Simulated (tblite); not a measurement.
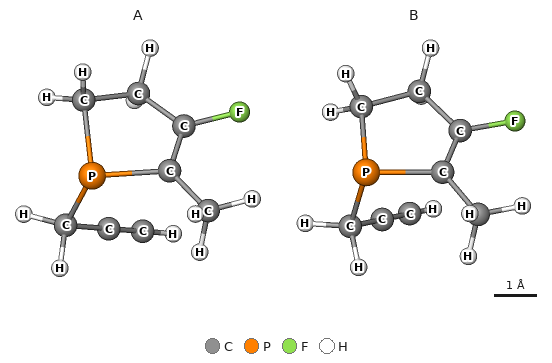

Two geometries of C8H10FP, drawn at one scale. One is the start of a relaxation, the other its converged end. A ball-and-stick model, seen at a tilt.

Theory: tblite 0.8.0, GFN2-xTB geometry optimisation, gas phase. 

Question: Which one is relaxed?

Answer: Structure B is the relaxed one. An H atom moves most after the best rigid fit: 0.72 Å. Largest moves by element: H 0.72 Å, C 0.48 Å, P 0.26 Å, F 0.24 Å. Near-neighbour distances that change, for instance: C–C 1.450 → 1.493 Å, C–P 1.846 → 1.885 Å, C–C 1.477 → 1.439 Å, C–H 1.132 → 1.095 Å. Among the angles between lasting bonds that change: C–P–C 112.8° → 98.2°, C–P–C 112.3° → 100.2°, P–C–C 98.2° → 109.6°. Groups turn about C–P by about 20°. Over 104 geometry steps the energy falls by 96.3 kJ/mol.
